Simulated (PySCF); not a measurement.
**C4H5N3 (SMILES [H]/N=C\c1cc[nH]n1): density, localisation and related maps**

Input file:

```
{"job": {"kind": "uv", "xc": "CAM-B3LYP", "basis": "def2-SVPD", "nstates": 8, "ntriplets": 3}, "charge": 0, "multiplicity": 1}
N     -2.730008    -0.566869     0.003385
C     -1.822771     0.299710    -0.105586
C     -0.386408     0.087573    -0.027916
C      0.639970     1.053310    -0.147073
C      1.805075     0.345989    -0.000662
N      1.449623    -0.944176     0.189814
N      0.140449    -1.117050     0.176161
H     -2.370658    -1.508473     0.162961
H     -2.133998     1.327494    -0.277131
H      0.523131     2.103914    -0.314722
H      2.830434     0.654989    -0.016895
H      2.056359    -1.737097     0.331637
```

Run with:

```sh
OMP_NUM_THREADS=1 python probes_run.py task.json out
```

Geometry: GFN2-xTB.

All numbers below come from CAM-B3LYP/def2-SVPD, SCF density, gas phase in PySCF.

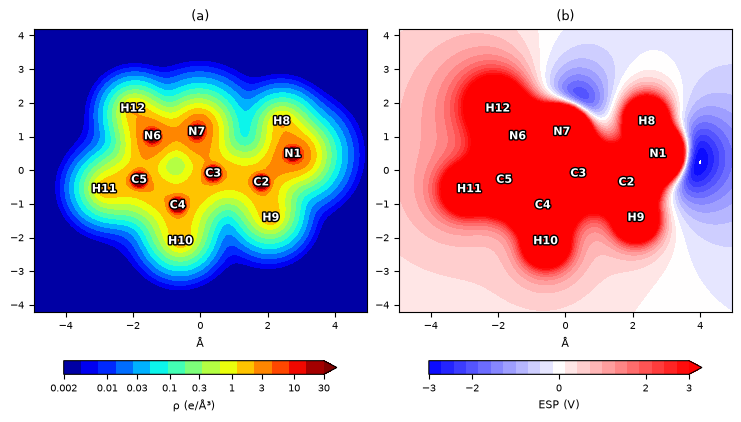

Figure 1. (a) electron density; (b) molecular electrostatic potential on the molecular plane.

### Describe what can be read from this map.

The plane passes through N, C and H nuclei.
C–N (1.26 Å): ρ is about 2.9 e/Å³ halfway.
N–N (1.32 Å): the density is about 2.7 e/Å³ at the midpoint.
C–C (1.37 Å): ρ is about 2.2 e/Å³ halfway.
N–H (1.01 Å): ρ at the midpoint is about 3 e/Å³.
C–N (1.33 Å): ρ is about 2.5 e/Å³ halfway.
In this plane, outside the dense part of the molecule, the potential is most negative (−3.0 V) near N1.

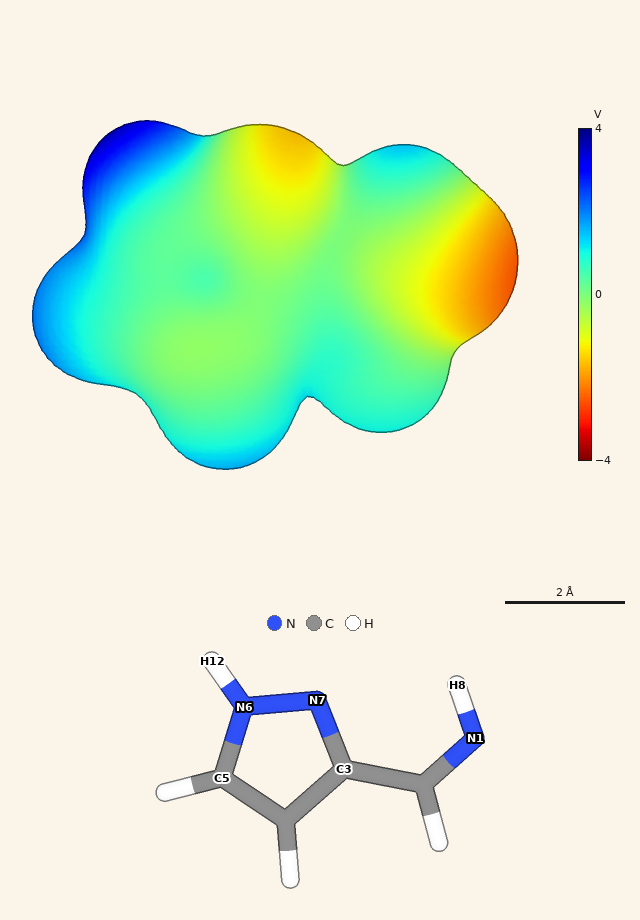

Figure 2. The electrostatic potential painted on the density surface at 0.004 e/bohr³, seen across its widest extent; red is negative and blue positive. The bare structure is drawn below in the same view.

### Describe the electrostatic potential map.

The most negative region (about −2.5 V) lies over N1, the most positive (about +3.5 V) over H12. N1 is a likely acceptor of a hydrogen bond.

### How polar is the molecule by this calculation?

Its dipole moment is 5.08 D.

The TDDFT CAM-B3LYP/def2-SVPD run behind this (12 atoms in its input) took 19 s (wall time) on one thread of AMD EPYC 9R45, with a peak memory of 0.77 GiB. The host was shared with other jobs, which can slow a run.
